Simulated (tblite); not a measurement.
# Molecular dynamics of C$_{5}$H$_{9}$NO (part 1 of 2)

- system: C$_{5}$H$_{9}$NO (2-piperidone), SMILES O=C1CCCCN1
- method: GFN2-xTB Langevin dynamics, gas phase (tblite 0.8.0)

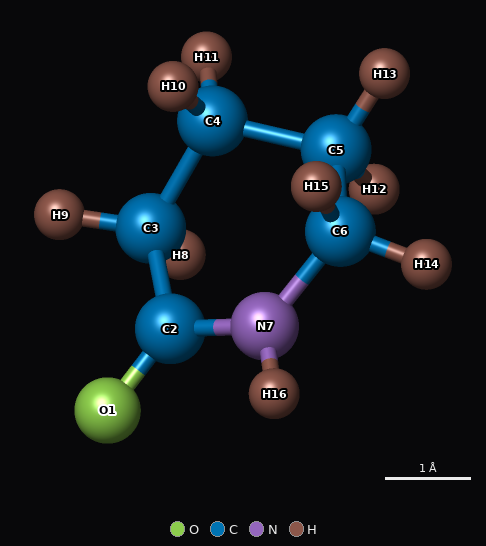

**Figure 1.** The structure as given in the input (ball-and-stick view, seen at a tilt; atoms are numbered from 1 in the order of the input). Bond lengths as drawn: C–C 1.52 Å, C–H 1.09 to 1.10 Å, C–N 1.35 to 1.45 Å, C–O 1.21 Å and H–N 1.01 Å.

Input file
```
{"job": {"kind": "md", "xc": "GFN2-xTB", "basis": "xTB", "temperature": 300, "steps": 2000, "every": 50}, "charge": 0, "multiplicity": 1}
O      2.490186     1.270524    -0.078896
C      1.399719     0.735712    -0.057249
C      1.197260    -0.710062    -0.469939
C     -0.098274    -1.321098     0.048615
C     -1.252953    -0.377250    -0.262830
C     -1.039992     0.921655     0.503479
N      0.292971     1.434299     0.279632
H      1.203647    -0.720740    -1.563785
H      2.068645    -1.277143    -0.139363
H     -0.032677    -1.473484     1.128276
H     -0.260131    -2.294291    -0.417989
H     -1.279130    -0.173103    -1.334853
H     -2.208474    -0.815466     0.026999
H     -1.762302     1.679174     0.183529
H     -1.193181     0.742112     1.577791
H      0.467087     2.388105     0.565172
```

The first line tells a small driver script what to run in tblite; the rest is the geometry in Å.

Hardware: 1 CPU thread, shared host.

Launch command:
```bash
OMP_NUM_THREADS=1 python <driver script> task.json out
```

Log
```
t/fs     T/K      E/eV
    0.0   244.0   -607.01918
   25.0   144.4   -606.74555
   50.0   169.2   -606.66708
   75.0   190.7   -606.58199
  100.0   243.3   -606.65065
  125.0   219.0   -606.69835
  150.0   238.5   -606.60637
  175.0   245.4   -606.68003
  200.0   309.8   -606.60567
  225.0   268.9   -606.51411
  250.0   300.1   -606.50079
  275.0   288.2   -606.49719
  300.0   298.8   -606.50068
  325.0   293.6   -606.54831
  350.0   245.9   -606.64755
  375.0   229.4   -606.61603
  400.0   243.6   -606.58414
  425.0   225.9   -606.50078
  450.0   242.7   -606.41494
  475.0   323.6   -606.60819
  500.0   255.5   -606.63039
  525.0   257.6   -606.66654
  550.0   220.7   -606.53592
  575.0   200.1   -606.62400
  600.0   287.8   -606.59472
  625.0   333.6   -606.50297
  650.0   255.4   -606.41696
  675.0   369.6   -606.55870
  700.0   305.1   -606.52498
  725.0   267.7   -606.43486
  750.0   208.1   -606.28080
  775.0   328.9   -606.32334
  800.0   272.6   -606.22767
  825.0   295.9   -606.33925
  850.0   365.2   -606.51095
  875.0   328.3   -606.37296
  900.0   329.9   -606.26849
  925.0   409.5   -606.53541
  950.0   359.2   -606.54096
  975.0   332.2   -606.47983
 1000.0   281.9   -606.43305
```

Trajectory as extended XYZ (Å, eV, eV/Å), 29 of the 41 frames kept, from step=0 to step=40
```
16
Properties=species:S:1:pos:R:3:forces:R:3 step=0 time_fs=0.0 energy=-607.01918 temperature=244.0
O     2.4902    1.2705   -0.0789    0.0040  -0.0013  -0.0012
C     1.3997    0.7357   -0.0572    0.0019   0.0015  -0.0019
C     1.1973   -0.7101   -0.4699    0.0020   0.0032  -0.0040
C    -0.0983   -1.3211    0.0486    0.0063  -0.0013  -0.0038
C    -1.2530   -0.3772   -0.2628    0.0042  -0.0067   0.0049
C    -1.0400    0.9217    0.5035   -0.0020   0.0004  -0.0016
N     0.2930    1.4343    0.2796   -0.0001  -0.0013   0.0056
H     1.2036   -0.7207   -1.5638   -0.0030  -0.0048  -0.0056
H     2.0686   -1.2771   -0.1394   -0.0024   0.0051   0.0079
H    -0.0327   -1.4735    1.1283   -0.0020   0.0031  -0.0040
H    -0.2601   -2.2943   -0.4180   -0.0035   0.0004  -0.0022
H    -1.2791   -0.1731   -1.3349    0.0010  -0.0007   0.0059
H    -2.2085   -0.8155    0.0270   -0.0009  -0.0022   0.0006
H    -1.7623    1.6792    0.1835   -0.0028   0.0064  -0.0026
H    -1.1932    0.7421    1.5778   -0.0052   0.0009   0.0010
H     0.4671    2.3881    0.5652    0.0025  -0.0025   0.0011
16
Properties=species:S:1:pos:R:3:forces:R:3 step=1 time_fs=25.0 energy=-606.74555 temperature=144.4
O     2.5061    1.2379   -0.0084   -1.2535  -0.7326  -0.3779
C     1.4012    0.7020   -0.0903    0.2011   1.1312   0.9776
C     1.1573   -0.7296   -0.4886    0.6728  -0.3647  -0.2717
C    -0.0997   -1.3810    0.0404   -0.7748  -0.2258  -0.6666
C    -1.2779   -0.4063   -0.2521    0.1352  -0.3131  -1.2053
C    -1.0423    0.8905    0.5205    0.0468  -0.3149   0.1205
N     0.2606    1.4325    0.1749    0.4431  -0.0092  -0.1338
H     1.1804   -0.7172   -1.5668   -0.4111   0.1202  -0.7148
H     2.0007   -1.3822   -0.2756    0.4019   0.2355   0.5245
H     0.0177   -1.5382    1.1058   -0.1997   0.0468   0.2895
H    -0.1903   -2.4179   -0.4215   -0.2639   1.3132   0.3372
H    -1.3223   -0.1851   -1.3617    0.3441  -0.1490   1.0014
H    -2.2691   -0.8073   -0.0427    0.1351  -0.1853   0.4194
H    -1.8452    1.6334    0.3259    0.5361  -0.3252  -0.0339
H    -1.0594    0.6443    1.6031   -0.0837   0.1826  -0.2318
H     0.4142    2.4113    0.4159    0.0705  -0.4098  -0.0342
16
Properties=species:S:1:pos:R:3:forces:R:3 step=3 time_fs=75.0 energy=-606.58199 temperature=190.7
O     2.3641    1.2709    0.1389   -1.5918  -0.5767  -0.3893
C     1.2667    0.7423   -0.0114   -0.3092  -0.2416  -0.0259
C     1.0564   -0.7272   -0.4913    1.0894   0.8333   0.4891
C    -0.1915   -1.4063    0.0695    0.0337   0.5991   0.0570
C    -1.4023   -0.4821   -0.1361   -0.2011  -0.7489   0.1763
C    -1.1929    0.8187    0.5818    1.1126   0.2634   0.4909
N     0.0615    1.4118    0.1219    1.0673  -0.9108  -0.4163
H     1.0939   -0.6895   -1.5958   -0.5839   0.0828   0.3642
H     1.9730   -1.2740   -0.2566   -0.0559  -0.0881   0.3484
H    -0.1329   -1.7566    1.1207    0.3015   0.7571  -0.3525
H    -0.3031   -2.3086   -0.4795   -0.3929  -0.8677  -0.7062
H    -1.4485   -0.1261   -1.1681   -0.3364  -0.8446  -0.2121
H    -2.3075   -1.0458    0.2124    0.5276   0.8110  -0.5193
H    -1.9785    1.5227    0.3954   -0.5461   0.3896  -0.2910
H    -1.0960    0.7263    1.6559   -0.2024  -0.3744   0.6185
H     0.1612    2.3863    0.2634    0.0876   0.9166   0.3682
16
Properties=species:S:1:pos:R:3:forces:R:3 step=4 time_fs=100.0 energy=-606.65065 temperature=243.3
O     2.2157    1.3282    0.1087    1.5784   0.3192   0.0743
C     1.1770    0.7418    0.0113   -1.1627  -0.2966  -0.4289
C     1.0084   -0.6744   -0.4582    0.4696  -0.4616  -0.2987
C    -0.2532   -1.3691    0.1074    1.0734  -0.0041  -0.9590
C    -1.4857   -0.5349   -0.1013    0.0686   0.9981  -0.3156
C    -1.1966    0.8077    0.5946   -0.9848   0.0115  -0.2491
N     0.0209    1.4198    0.1975    0.9687   0.5834  -0.2255
H     0.9933   -0.6249   -1.5728   -0.2411  -0.1224   0.6376
H     1.9595   -1.1784   -0.2022   -0.5465  -0.1398  -0.0128
H    -0.1598   -1.5869    1.1617    0.2882   0.1197   0.3470
H    -0.3845   -2.3130   -0.3921    0.0825  -0.5658  -0.2923
H    -1.7870   -0.3831   -1.1791    0.4825  -0.2005   1.1098
H    -2.2532   -1.0657    0.4397   -0.7247   0.1921  -0.0762
H    -1.9850    1.5385    0.4259   -0.3603   0.0075  -0.0992
H    -1.0913    0.6736    1.6532   -0.5003  -0.5144   1.0054
H     0.2581    2.3009    0.6515   -0.4915   0.0736  -0.2167
16
Properties=species:S:1:pos:R:3:forces:R:3 step=6 time_fs=150.0 energy=-606.60637 temperature=238.5
O     2.1569    1.2751   -0.1348   -1.8296  -0.4271   0.4886
C     1.0554    0.7204    0.0223    2.0323   0.2299  -0.2591
C     0.9245   -0.7492   -0.3002   -0.5658   0.8223  -0.6552
C    -0.2633   -1.4349    0.3224   -0.6282  -0.4210  -0.5906
C    -1.5229   -0.6120   -0.0164    0.3422   0.4237   2.2946
C    -1.2941    0.7679    0.6891   -1.9228  -0.2218  -0.6085
N    -0.0643    1.3779    0.3634    1.2325  -0.0228  -0.4620
H     0.7821   -0.6735   -1.3650    0.0525  -0.4430  -0.8234
H     1.8700   -1.1970   -0.1145    0.6635  -0.5775   0.2312
H    -0.0394   -1.4352    1.3979   -0.6336  -0.5856  -0.2327
H    -0.4500   -2.4344   -0.1530    0.6083   0.5100   0.8955
H    -1.6701   -0.5507   -1.0803    0.0333   0.2485  -0.2430
H    -2.4311   -1.0539    0.4650    0.6565   0.2264  -0.4934
H    -2.1401    1.4352    0.3726    0.5795  -0.2169   0.2753
H    -1.3473    0.6595    1.7782   -0.2637  -0.2801   0.0559
H     0.1657    2.2814    0.7197   -0.3570   0.7350   0.1268
16
Properties=species:S:1:pos:R:3:forces:R:3 step=7 time_fs=175.0 energy=-606.68003 temperature=245.4
O     2.0924    1.3277   -0.2177   -0.2695  -0.3408   0.0203
C     1.0832    0.6905    0.0017   -0.9582  -0.9135  -0.0657
C     0.9506   -0.8579   -0.2131    1.2579   1.6007   1.3349
C    -0.2843   -1.4664    0.3983   -0.3899   0.8669  -0.1557
C    -1.4752   -0.6132   -0.0248   -1.1275   0.3868   1.1924
C    -1.3438    0.7543    0.7160    0.3010  -1.6004   0.2768
N    -0.0609    1.3063    0.4217    1.2252   0.0921  -0.6722
H     1.0200   -1.0146   -1.2587    0.0272  -0.2095  -1.0197
H     1.8594   -1.2519    0.2623   -0.1270  -0.1904  -0.2290
H    -0.1580   -1.4465    1.4776   -0.2817  -0.3109   0.0883
H    -0.3997   -2.4453    0.0026   -0.0783  -1.0472   0.0382
H    -1.4231   -0.4089   -1.0836    0.0487   0.0032  -0.3635
H    -2.5186   -1.0479    0.1650    1.5092   0.3297   0.0475
H    -2.1345    1.3586    0.3516   -0.6500   0.9817  -0.2004
H    -1.4249    0.6589    1.8275   -0.1972  -0.2048  -0.6129
H     0.0613    2.2970    0.3427   -0.2897   0.5563   0.3208
16
Properties=species:S:1:pos:R:3:forces:R:3 step=9 time_fs=225.0 energy=-606.51411 temperature=268.9
O     2.0250    1.2129   -0.3862   -1.7461  -0.6582   0.5408
C     1.0063    0.6085   -0.0132    0.9120   0.9301  -0.1632
C     0.9664   -0.8777    0.0222   -0.1843  -0.9190  -0.7698
C    -0.3799   -1.5623    0.3753   -0.6188  -0.8959  -0.8314
C    -1.5857   -0.6557    0.0301    2.6387   1.0948  -0.9507
C    -1.3736    0.6704    0.7941   -0.0449  -0.1186  -0.5420
N    -0.0525    1.2509    0.5380   -0.1175  -1.2753  -0.4760
H     1.3976   -1.2250   -0.9670   -0.5066   0.1145   1.1275
H     1.6811   -1.0745    0.8098    0.3745  -0.5508   0.0727
H    -0.4951   -1.7902    1.4481    0.4933  -0.0159  -0.3745
H    -0.4421   -2.5543   -0.2085    0.0100   1.3461   0.8944
H    -1.5583   -0.4407   -1.0531   -0.0914  -0.1008   0.2967
H    -2.5290   -1.0181    0.2889   -1.2230  -0.8999   0.4232
H    -2.1903    1.3373    0.4216    0.7120  -0.0405   0.7214
H    -1.4656    0.4040    1.8618   -0.1163   0.5801  -0.1948
H     0.1431    2.2144    0.5396   -0.4918   1.4093   0.2258
16
Properties=species:S:1:pos:R:3:forces:R:3 step=10 time_fs=250.0 energy=-606.50079 temperature=300.1
O     1.9628    1.1952   -0.3264   -0.7121  -0.4852   0.4886
C     0.9653    0.6064    0.0601   -0.5856  -0.1396  -0.2160
C     0.8702   -0.9571    0.0691   -0.6475   1.1537  -2.3475
C    -0.5242   -1.5365    0.3596    0.2009  -1.8695  -0.8631
C    -1.6617   -0.5949    0.0508   -0.0104   0.1320   1.2675
C    -1.3533    0.6459    0.9027   -1.2856   0.1494   0.0370
N    -0.1929    1.2989    0.3915    1.8771  -0.3373  -0.1785
H     1.2710   -1.2688   -0.9775   -0.8216   0.4838   1.4478
H     1.5558   -1.3699    0.7425    1.0950  -0.3099   1.0726
H    -0.6479   -1.7850    1.4088    0.3969  -0.1286   0.2992
H    -0.5964   -2.5497   -0.1905   -0.1014   1.4396   0.5636
H    -1.6874   -0.3358   -0.9616   -0.1660   0.3296  -1.5620
H    -2.6293   -0.9956    0.3835    0.2712  -0.0640  -0.2417
H    -2.2310    1.3612    0.8797    0.9390  -0.6200   0.1897
H    -1.2122    0.2111    1.9112   -0.0551   0.7828   0.0716
H    -0.0215    2.3016    0.5016   -0.3946  -0.5168  -0.0288
16
Properties=species:S:1:pos:R:3:forces:R:3 step=11 time_fs=275.0 energy=-606.49719 temperature=288.2
O     1.8896    1.1298   -0.1620    1.6138   0.9165  -0.6191
C     0.8720    0.5560    0.0874   -0.3480  -1.4991   0.5972
C     0.7919   -0.9575    0.0530    0.3916   0.8640   0.3861
C    -0.5425   -1.5511    0.3378   -1.0746  -0.8703   0.8945
C    -1.6604   -0.5368    0.1544   -1.4598  -0.8340  -0.3164
C    -1.3959    0.7085    0.9700   -0.9529  -0.5235   0.6629
N    -0.2411    1.2205    0.3688    0.9120   1.7813  -0.2828
H     1.0554   -1.1552   -0.9541    0.4188  -0.4417  -1.1409
H     1.5855   -1.3412    0.6700    0.2989  -0.2487   0.3427
H    -0.6800   -1.9215    1.3742    0.5361   0.1014  -0.2907
H    -0.6456   -2.4336   -0.3119   -0.3949   0.2645   0.1326
H    -1.6283   -0.1427   -0.8513   -0.4942  -0.4303  -0.6519
H    -2.6438   -1.0419    0.3962    0.8814   0.7001  -0.3823
H    -2.2017    1.4730    0.8813    0.3473  -0.6821   0.3256
H    -1.2002    0.3905    2.0118   -0.2803   0.5202   0.0006
H    -0.0574    2.2051    0.2513   -0.3952   0.3816   0.3420
16
Properties=species:S:1:pos:R:3:forces:R:3 step=13 time_fs=325.0 energy=-606.54831 temperature=293.6
O     1.8240    1.1596   -0.0429   -2.1749  -1.2244   0.6932
C     0.7630    0.5580    0.2393    2.3800  -0.5321  -1.1032
C     0.6132   -0.9899    0.0000    1.9003   1.8351  -0.7050
C    -0.6838   -1.5292    0.4258   -1.0757  -2.1394   1.3087
C    -1.8978   -0.6405    0.2671    0.9110  -0.0744  -2.3359
C    -1.6506    0.6695    0.9195    0.4139   0.5249   0.2578
N    -0.3176    1.2110    0.6567   -0.9800  -0.1302   0.1115
H     0.7856   -1.1101   -1.0871   -0.2556   0.1757   0.2534
H     1.4777   -1.5262    0.4416   -0.4996   0.4110   0.0789
H    -0.6249   -1.8300    1.5023   -0.0027   0.1187  -0.5902
H    -0.8824   -2.4504   -0.1596    0.0788   0.1538   0.4200
H    -1.9986   -0.4965   -0.8364   -0.4185  -0.0839   0.6131
H    -2.7561   -1.1040    0.7056   -0.5702  -0.2821  -0.0899
H    -2.4176    1.3781    0.6557   -0.1387   0.5827  -0.4114
H    -1.8310    0.4503    1.9512    0.4789   0.3083   1.2910
H    -0.2235    2.2082    0.6068   -0.0470   0.3561   0.2082
16
Properties=species:S:1:pos:R:3:forces:R:3 step=14 time_fs=350.0 energy=-606.64755 temperature=245.9
O     1.6471    1.1790    0.1121    2.0371   0.6302  -0.4586
C     0.6407    0.5573    0.2526   -1.4888  -1.0971   0.1282
C     0.4903   -0.9208   -0.0202   -0.0718   0.0095  -0.8176
C    -0.7454   -1.5974    0.5541   -0.1464  -0.3857  -0.2491
C    -1.9122   -0.6863    0.3063   -1.3557   0.3596   0.5827
C    -1.7364    0.6797    1.0056   -0.7377  -0.7889   0.4677
N    -0.4534    1.1993    0.6621   -0.6767   0.3788   0.6618
H     0.5477   -1.0766   -1.1034   -0.4798   0.2524  -0.1753
H     1.4301   -1.3049    0.2633    1.0200  -0.9776   0.9553
H    -0.7236   -1.7418    1.6106    0.6298  -0.1581   0.9163
H    -0.9570   -2.5972    0.1128    0.3981   0.6108   0.0116
H    -1.9690   -0.5293   -0.7520   -0.3031   0.2564  -0.6605
H    -2.8765   -1.1290    0.6634    0.6984   0.2192  -0.3192
H    -2.5077    1.3602    0.6611   -0.2074   0.2697  -0.3979
H    -1.9743    0.6041    2.1168    0.8736  -0.1497  -0.8117
H    -0.2415    2.1518    0.8863   -0.1895   0.5705   0.1662
16
Properties=species:S:1:pos:R:3:forces:R:3 step=16 time_fs=400.0 energy=-606.58414 temperature=243.6
O     1.6020    1.0945    0.2175   -1.9664  -0.6499  -0.2863
C     0.5114    0.5046    0.2749    1.3884   0.9727   1.3911
C     0.3218   -0.9412    0.0055    0.7497  -0.7006  -0.9424
C    -0.7981   -1.5250    0.8374    0.2318  -0.8180   0.8566
C    -2.0568   -0.7816    0.5039   -0.7241   0.0622  -0.9579
C    -1.8925    0.5795    1.1019   -0.9011   1.2678   0.1817
N    -0.6151    1.1166    0.7438    1.2894   1.3142  -0.6643
H     0.0021   -0.9319   -1.0531    0.0029  -0.3393   0.1390
H     1.2874   -1.5117   -0.0023   -0.7652   0.5208   0.4198
H    -0.6230   -1.5725    1.9567    0.0848   0.4338  -1.2119
H    -0.9659   -2.5320    0.5333    0.1524  -1.1227  -0.2107
H    -2.1923   -0.7739   -0.6189    0.1706   0.2735   1.0305
H    -2.9485   -1.2528    0.9008   -0.1354  -0.1826   0.2203
H    -2.7002    1.3067    0.8079    0.5692  -0.5406  -0.0715
H    -1.9791    0.5145    2.2066    0.1752  -0.0879  -0.2197
H    -0.4678    2.1290    0.7797   -0.3221  -0.4033   0.3258
16
Properties=species:S:1:pos:R:3:forces:R:3 step=17 time_fs=425.0 energy=-606.50078 temperature=225.9
O     1.5193    1.0555    0.1666   -0.6760  -0.6658   0.1859
C     0.4497    0.4789    0.3277    0.2498   0.8763  -0.1413
C     0.2624   -1.0385    0.0110    1.3766   1.4829  -1.4323
C    -0.8119   -1.6212    0.8339   -0.9862  -0.6392   1.6325
C    -2.1210   -0.8528    0.6641    0.9907  -0.0717  -2.7748
C    -1.9071    0.5890    1.0314   -1.2722   1.2633   0.4399
N    -0.6538    1.2259    0.7407    1.5631  -2.6909  -1.0053
H     0.0740   -1.1042   -1.1094   -0.0068   0.0452   1.1923
H     1.2399   -1.5655    0.1754   -0.7251   0.6321  -0.0483
H    -0.5188   -1.5506    1.9109   -0.1508  -0.1658  -0.5811
H    -0.9284   -2.6744    0.5900   -0.1680  -0.1692   0.0393
H    -2.3732   -0.8463   -0.4436    0.4346  -0.1960   0.7661
H    -3.0068   -1.2689    1.0850   -0.2429  -0.2769   0.9397
H    -2.6783    1.1356    0.4547   -0.0293   0.2351   0.4862
H    -2.0786    0.7304    2.0992   -0.3484  -0.0096   0.2988
H    -0.4410    2.0976    1.1787   -0.0091   0.3503   0.0023
16
Properties=species:S:1:pos:R:3:forces:R:3 step=19 time_fs=475.0 energy=-606.60819 temperature=323.6
O     1.4708    1.0352    0.0391    0.6403  -0.7499   0.1776
C     0.4921    0.3698    0.3105   -1.0679   0.8610  -0.4056
C     0.2849   -1.1080    0.1433   -0.4367   0.1791  -0.2919
C    -0.8700   -1.7239    0.9291   -0.7726   0.3467  -0.4921
C    -2.1381   -0.9056    0.6458   -0.7172   0.3746   0.4443
C    -1.9363    0.5872    0.9964    0.6285  -1.3403   0.4320
N    -0.6235    1.0553    0.6566    0.0591   0.1236  -0.1359
H     0.0204   -1.2735   -0.9055    0.4090   0.0286  -0.1170
H     1.2256   -1.5444    0.3729    0.7560  -0.7555   0.0482
H    -0.7708   -1.6372    2.0032    0.5797  -0.5139   0.2106
H    -0.9947   -2.7684    0.5549    0.0245   0.6719   0.7206
H    -2.4421   -0.9528   -0.3849   -0.0557  -0.3282  -0.4927
H    -3.0023   -1.2171    1.2928    0.7178  -0.1285  -0.6826
H    -2.7175    1.1774    0.5262    0.0220   0.2370   0.1072
H    -1.9618    0.6049    2.0776   -0.6321   0.4869   0.6081
H    -0.4010    1.9913    0.9404   -0.1546   0.5070  -0.1309
16
Properties=species:S:1:pos:R:3:forces:R:3 step=20 time_fs=500.0 energy=-606.63039 temperature=255.5
O     1.5279    0.9436    0.0419   -0.8453  -0.1186   0.1323
C     0.4555    0.4115    0.2874    0.8526  -1.1917  -0.0963
C     0.2861   -1.1496    0.0830   -0.4439   1.0823   1.2518
C    -0.9061   -1.7233    0.9065    1.3550  -0.7655  -1.0588
C    -2.0790   -0.9212    0.5555   -2.1683   1.2661  -1.1620
C    -1.8999    0.4920    1.1341   -0.4231   0.1759  -0.9980
N    -0.6249    1.0803    0.7190   -0.4443   0.9240   0.1945
H     0.0917   -1.2449   -0.9695    0.0060  -0.2897  -0.4847
H     1.2256   -1.6375    0.3432   -0.0531   0.1352  -0.0964
H    -0.7114   -1.5891    1.9667    0.1616  -0.6429   0.0739
H    -1.1279   -2.7597    0.5619    0.6280   0.3775   0.7488
H    -2.1544   -0.8164   -0.5746   -0.0940  -0.2280   1.1459
H    -3.0560   -1.3682    0.9238    1.0393   0.5645  -0.3240
H    -2.7340    1.1129    0.7151    0.6041  -0.1547   0.6421
H    -1.9481    0.4145    2.2212   -0.1015   0.3087   0.1059
H    -0.5292    2.1224    0.8131   -0.0729  -1.4431  -0.0752
```

Run time: the tblite run behind this (16 atoms in its input) took 26 s of wall time on one thread of Intel Xeon at 2.5 GHz, with a peak memory of 0.18 GiB. The machine was shared with other jobs.
